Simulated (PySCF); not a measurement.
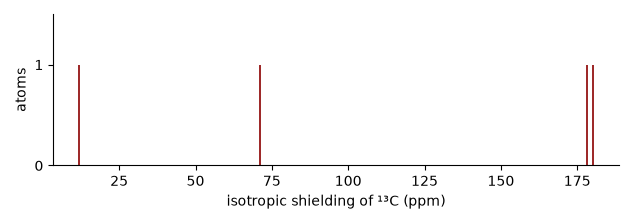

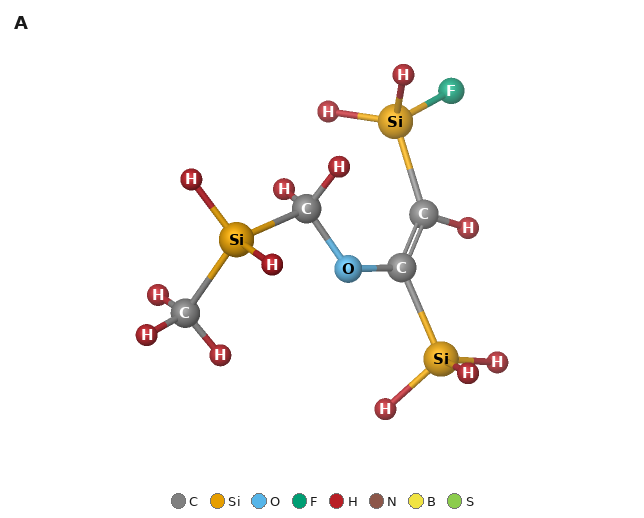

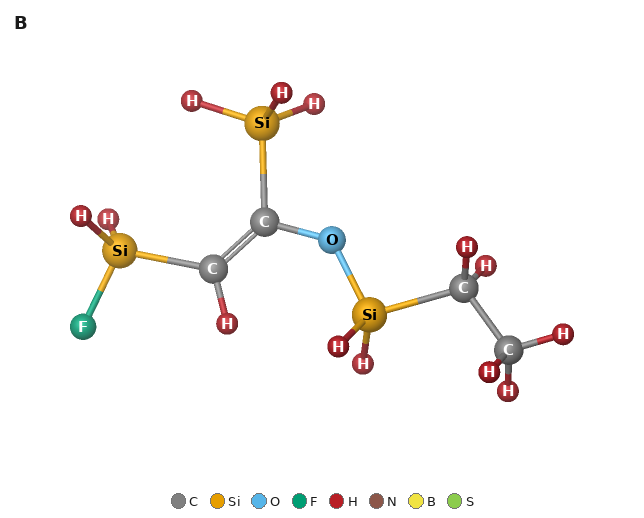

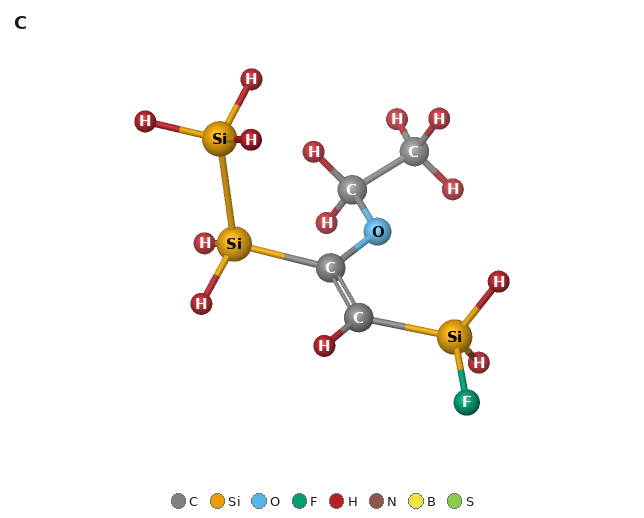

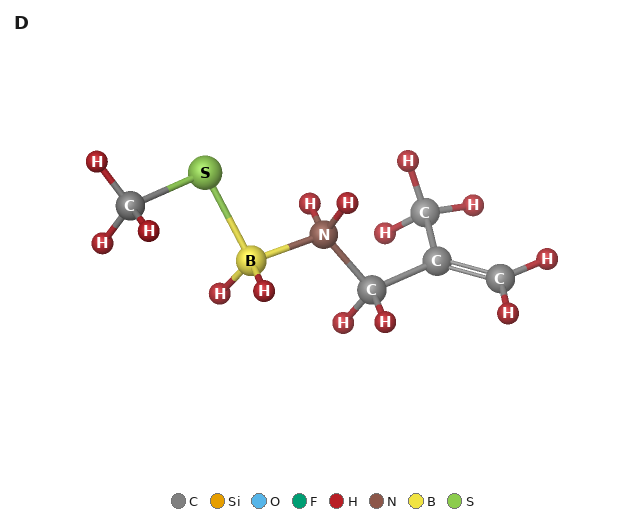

The sticks are computed shieldings of one of the molecules, for one fixed geometry (GFN2-xTB) with near-equal lines merged to their mean. Low shielding means a high chemical shift. Method: GIAO PBE0/pcSseg-1 NMR shielding, non-relativistic, gas phase (PySCF 2.14.0).

Which molecule gives this pattern?

B, `CC[SiH2]O/C([SiH3])=C/[SiH2]F`. Its 4 C atoms give lines at 11.8, 71.1, 178.3, 180.2 ppm.

The geometry is semi-empirical. Around B, Si such bond lengths and angles can be off by a tenth of an ångström or more and by several degrees, and values that hang on the shape move with them.

Time and hardware: 4 timed runs behind this (PBE0/pcSseg-1 NMR shielding; inputs of 22 atoms) needed 44 to 66 s of wall time each, on one thread of Arm Neoverse V1 or Arm Neoverse V2. The hosts were shared with other jobs.
